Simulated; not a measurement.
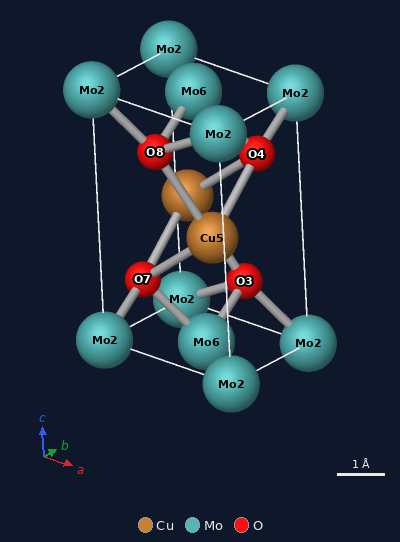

Fig. 1: The input geometry (ball-and-stick view of the reduced cell, seen slightly off an axis; atoms are numbered from 1 in the order of the input). An atom can appear more than once, as a periodic image.

**Single-point calculation, with input and output: CuMoO2 (part 1 of 3)**

System: CuMoO2 (R-3m, 8 atoms in the cell).
Method: DFT PBE+U, scalar-relativistic, plane waves, PAW, Ueff = 6 eV on Mo atom 2 d; Ueff = 6 eV on Mo atom 6 d, spin-polarised.

The structure was built on a prototype by a generator; it need not be a known phase. It belongs to a series of runs on one base structure; here: random orbitals: harmonics, high filling. Figures and captions count atoms from 1; the log counts them from 0 in places.

## Input file
```yaml
crystal:
  lattice:
    - [1.50094674, 0.866572, 5.44900941]
    - [-1.50094674, 0.866572, 5.44900941]
    - [0.0, -3.466288, 10.89801882]
  atoms:
    - { symbol: Cu, position: [0.5, 0.5, 0.25] }
    - { symbol: Mo, position: [0.0, 0.0, 0.0], spin: 3.0 }
    - { symbol: O, position: [0.2667, 0.2667, 0.13335] }
    - { symbol: O, position: [0.7333, 0.7333, 0.36665] }
    - { symbol: Cu, position: [0.5, 0.5, 0.75] }
    - { symbol: Mo, position: [0.0, 0.0, 0.5], spin: -3.0 }
    - { symbol: O, position: [0.2667, 0.2667, 0.63335] }
    - { symbol: O, position: [0.7333, 0.7333, 0.86665] }
basis:
  ecutwfc: 420
  ecutrho_ratio: 4
kpoints:
  mp_grid: { grid: [7, 7, 4] }
hamiltonian:
  xc: pbe
  hubbard:
    sites:
      - { site: 1, l: d, u_eff: 6.0, starting_ns: [{ spin: up, occupation_matrix: s1up }, { spin: down, occupation_matrix: s1down }] }
      - { site: 5, l: d, u_eff: 6.0, starting_ns: [{ spin: up, occupation_matrix: s5up }, { spin: down, occupation_matrix: s5down }] }
    occupation_matrices:
      s1up:
        matrix:
          - [0.97, 0.0, 0.0, 0.0, 0.0]
          - [0.0, 0.02, 0.0, 0.0, 0.0]
          - [0.0, 0.0, 0.97, 0.0, 0.0]
          - [0.0, 0.0, 0.0, 0.97, 0.0]
          - [0.0, 0.0, 0.0, 0.0, 0.02]
      s1down:
        matrix:
          - [0.02, 0.0, 0.0, 0.0, 0.0]
          - [0.0, 0.02, 0.0, 0.0, 0.0]
          - [0.0, 0.0, 0.02, 0.0, 0.0]
          - [0.0, 0.0, 0.0, 0.02, 0.0]
          - [0.0, 0.0, 0.0, 0.0, 0.02]
      s5up:
        matrix:
          - [0.02, 0.0, 0.0, 0.0, 0.0]
          - [0.0, 0.02, 0.0, 0.0, 0.0]
          - [0.0, 0.0, 0.02, 0.0, 0.0]
          - [0.0, 0.0, 0.0, 0.02, 0.0]
          - [0.0, 0.0, 0.0, 0.0, 0.02]
      s5down:
        matrix:
          - [0.02, 0.0, 0.0, 0.0, 0.0]
          - [0.0, 0.02, 0.0, 0.0, 0.0]
          - [0.0, 0.0, 0.97, 0.0, 0.0]
          - [0.0, 0.0, 0.0, 0.97, 0.0]
          - [0.0, 0.0, 0.0, 0.0, 0.97]
    ns_hold: until_converged
scf:
  occupations: { method: gaussian, width: 0.05 }
  lower_state_search: "off"
  max_iter: 150
output:
  forces: true
  stress: true
  eigenvalues: true
  populations: true
  hubbard: { sites: [{ site: 1, l: d }, { site: 5, l: d }] }
  write_density: true
  write_potential: true
  elf: true
  volumetric_format: npy
magnetization:
  spin_polarized: true
```

Machine: 4 threads of Arm Neoverse V2, 24 GiB of memory available, shared host.

Run as:
```bash
dft run input.yaml --threads 4 --pin off --max-ram 6144MiB --backend cpu --events-out ev --progress --plain --runs-dir out
```

## What the program printed
```
Warning: crystal.symmetry: narrowed to the stabiliser of the occupation matrices — unitary ops 4 → 4, anti-unitary 4 → 0; lowered by the specified shells (site 1, l: d), (site 5, l: d); largest admitted image defect 4.4e-16, smallest excluded 9.5e-1 — at a splitting's scale: the group the occupation matrices' own texture admits
basis.fft_grid_basis auto: the FFT boxes are laid along the combinations [[1, -1, 0], [0, 1, 0], [-1, -1, 1]] of the cell's own vectors, 3.002, 5.718 and 5.199 Å long. The dense box has 24×40×36 points. Along the cell's own vectors, as sized, it would have 40×40×80, 3.70 times as many. Of the 4 symmetry operations that the crystal satisfies within crystal.symmetry.tolerance (time reversal apart; of a slab, those that keep its plane) the dense box along the cell's own vectors carries 4, and the one as laid loses 2 of those. basis.fft_grid_basis: typed keeps the cell's own vectors: state it where this run's energies or levels are differenced outside the engine with another run's, or held beside a run that keeps those vectors. Those combinations have planes normal to reciprocal vector 3, as the cell's own vectors have. Each planar average written beside output.write_density, output.write_potential has a row for each plane of the box: 36. The volumetric files lie along those combinations, not along the cell's own vectors: a cube or XSF file states them, and fields.json those of NumPy files.
Cu: projections on atomic orbitals take those of the free atom [Ne] 3s2 3p6 3d10 4s1, of charge +0.00 (hamiltonian.pseudopotentials.projection_atoms); the dataset's partial waves leave at most 2.0e-6 of an orbital's norm unspanned inside its sphere
Mo: projections on atomic orbitals take those of the free atom [Ar 3d10] 4s2 4p6 4d5 5s1, of charge +0.00 (hamiltonian.pseudopotentials.projection_atoms); the dataset's partial waves leave at most 6.0e-6 of an orbital's norm unspanned inside its sphere
O: projections on atomic orbitals take those of the free atom [He] 2s2 2p4, of charge +0.00 (hamiltonian.pseudopotentials.projection_atoms); the dataset's partial waves leave at most 1.9e-8 of an orbital's norm unspanned inside its sphere
Engine: dft, aarch64-unknown-linux-gnu
Pseudopotentials: kind: paw
Pseudopotential: Cu, paw, valence charge 19, recommended cutoff 420 eV (normal), Cu.paw
Pseudopotential: Mo, paw, valence charge 14, recommended cutoff 420 eV (normal), Mo.paw
Pseudopotential: O, paw, valence charge 6, recommended cutoff 420 eV (normal), O.paw
Functional definition: PBE
  parameter kappa = 0.804
  parameter beta = 0.06672455060314922
  exchange = pbe_x(kappa = kappa, mu = beta*pi^2/3)
  correlation = pbe_c(beta = beta)
Crystal: 8 atoms, lattice volume = 85.049 Å³
Basis set: ecut = 420 eV, 1643 PW (Γ), FFT grids on a1−a2, a2, −a1−a2+a3, exchange–correlation on 48×80×72 points (8 copies of the dense FFT grid, shifted against one another)
Bands: 58, of which v1, the nominal top of the filled ones, is band 45 counted from 1 (44 counted from 0)
Symmetry: 4 space group operations
Space group: C2/m (ITA 12), of the structure as read, at distance tolerance 4.4e-5 Å
Magnetic group: BNS 12.63 (UNI 70), of the structure as read, at distance tolerance 4.4e-5 Å
k-points: 60 of 196
Non-local potential: Cu, projectors of the file, l = 0: 3, l = 1: 2, l = 2: 3, l = 3: 1
Non-local potential: Mo, projectors of the file, l = 0: 3, l = 1: 2, l = 2: 2, l = 3: 1
Non-local potential: O, projectors of the file, l = 0: 2, l = 1: 2, l = 2: 1
PAW form: soft (Blöchl's): semilocal exchange-correlation on the pseudo side does not see the compensation charge
PAW one-centre angular grid: Cu, 590 points (default); XC on 64 Gauss nodes
PAW one-centre angular grid: Mo, 590 points (default); XC on 64 Gauss nodes
PAW one-centre angular grid: O, 110 points (default); XC on 64 Gauss nodes
Initial density: superposition of atomic densities (chi_scale 0.1, normalization cell, long waves kept (reshape's long-wave potential 0.26 eV rms))
Starting moments: Σ|m| = 6 μB on 2 of 8 sites
Starting magnetic order: antiferromagnet; a translation exchanges its spin sublattices: spin-degenerate at every k-point
Initial wavefunctions: pseudopotential atomic-orbital guess
Functional: x = pbe(κ = 0.804, μ = 0.2195149727645171), c = pbe(β = 0.06672455060314922)
```

The run behind this (8 atoms in its input) needed 48 s on 4 threads of Arm Neoverse V2. The machine was shared, so the time is rough. The program was a development build.
